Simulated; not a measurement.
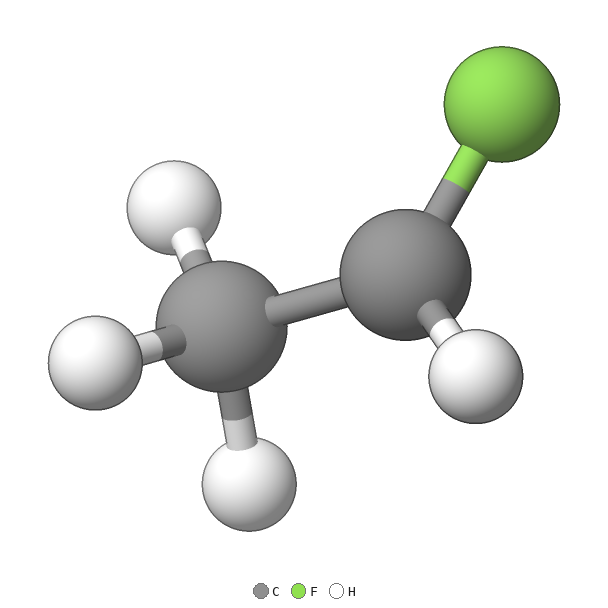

Ball-and-stick drawing of a structure. Every bond is drawn as one stick, whatever its order.

State: charge +1, singlet. The geometry was computed by an optimisation with PBE0-D4/def2-TZVP. No frequency run is at hand to confirm it as a minimum.

What is the molecular formula?

C2H4F(+), 7 atoms: 2 carbon, 4 hydrogen and 1 fluorine.

Count the bonded pairs by element.

4 C–H, 1 C–C, 1 C–F.

Which point group does it belong to?

Cs.

Describe its rings.

It has no ring.

The PBE0-D4/def2-TZVP relaxation behind this (7 atoms in its input) needed 9 s on 2 threads of Arm Neoverse V1. The host was shared, and the program was a development build.
